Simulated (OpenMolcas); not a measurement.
## GeH2O2 (SMILES [OH][Ge][OH]): methods side by side

GeH2O2: 5 atoms, total charge 0, spin state singlet. SMILES: `[OH][Ge][OH]`. The coordinates come from a PBE0-D4/def2-TZVP relaxation. This is one conformer, not always the lowest.

```xyz
5

O    -1.3410   -0.0995   -0.3774
Ge   -0.3164   -0.8958    0.8553
O     1.2819   -0.1423    0.5702
H    -0.9409    0.5508   -0.9615
H     1.3664    0.5132   -0.1279
```

Each level gives the dipole moment (D). The values are calculated.

| level | kind | program | value (D) | CPU time |
| --- | --- | --- | --- | --- |
| HF/def2-SVPD | Hartree–Fock | OpenMolcas | 1.55 | 14 s |
| SVWN5/def2-SVPD | LDA | OpenMolcas | 1.53 | 27 s |
| BLYP/def2-SVPD | GGA | OpenMolcas | 1.35 | 34 s |
| PBE/def2-SVPD | GGA | OpenMolcas | 1.46 | 33 s |
| TPSS/def2-SVPD | meta-GGA | OpenMolcas | 1.50 | 45 s |
| r2SCAN/def2-SVPD | meta-GGA | OpenMolcas | 1.56 | 41 s |
| M06-2X/def2-SVPD | hybrid meta-GGA | OpenMolcas | 1.54 | 38 s |
| PBE0/def2-SVPD | global hybrid | OpenMolcas | 1.46 | 30 s |

All-electron rows without a relativistic Hamiltonian named are non-relativistic. The values span 1.35 to 1.56 D. Magnitudes only. CPU times are rough (shared hosts): they show what a rung costs within a factor of a few.

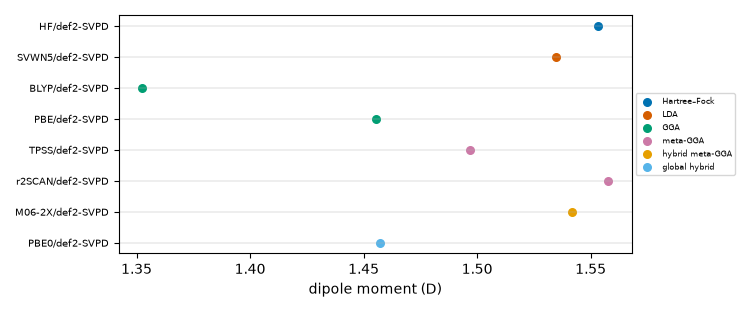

The values of the table, level by level.

Hardware used for the timed runs behind this: one thread of Arm Neoverse V1. The machines were shared with other jobs.
